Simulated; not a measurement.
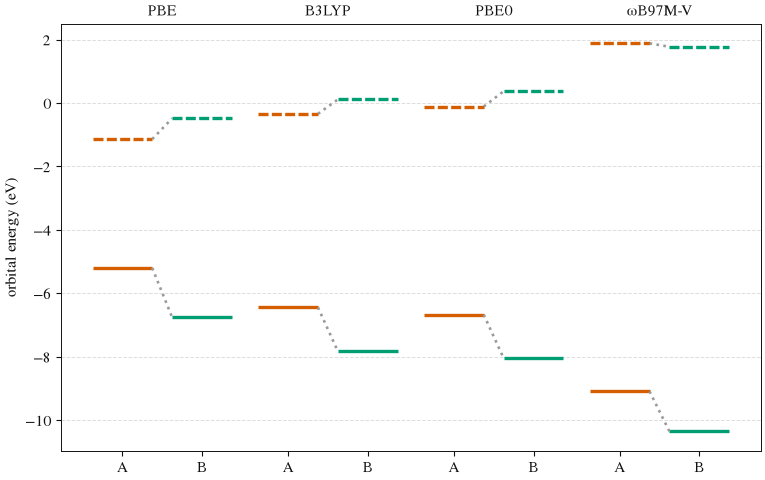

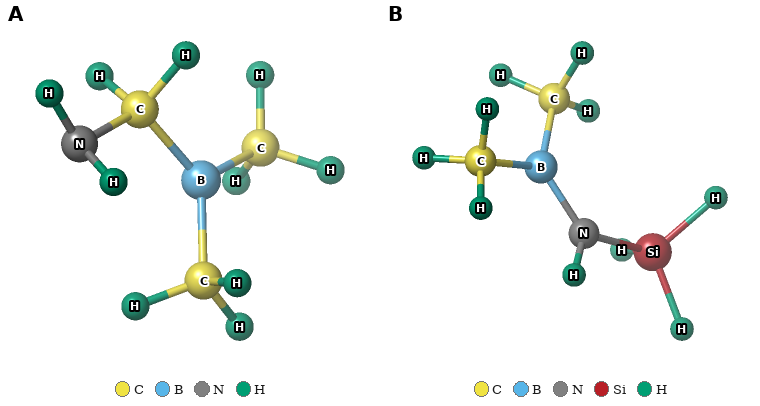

One change: A, C₃H₁₀BN (SMILES CB(C)CN), becomes B, C₂H₁₀BNSi (SMILES CB(C)N[SiH3]). CH₄N (bound through C) on B is replaced by SiNH₄ (bound through N). HOMO (solid) and LUMO (dashed) computed in def2-TZVPP at PBE0-D4/def2-TZVP geometries, both minima by their frequencies, gas phase. Empty levels above zero depend strongly on the basis.

**What does the change do to HOMO and LUMO?**

PBE: the HOMO falls by 1.56 eV, the LUMO rises by 0.66 eV, and the separation goes from 4.06 to 6.27 eV. B3LYP: the HOMO falls by 1.39 eV, the LUMO rises by 0.46 eV, and the separation goes from 6.10 to 7.94 eV. PBE0: the HOMO falls by 1.38 eV, the LUMO rises by 0.48 eV, and the separation goes from 6.56 to 8.42 eV. ωB97M-V: the HOMO falls by 1.26 eV, the LUMO falls by 0.11 eV, and the separation goes from 10.97 to 12.13 eV.

**Do the functionals agree on the effect?**

Not on every direction; the HOMO shift lies between −1.56 and −1.26 eV and the LUMO shift between −0.11 and 0.66 eV, while the separations themselves differ by up to 6.9 eV between functionals.

Caveats: one conformer of each flexible molecule.
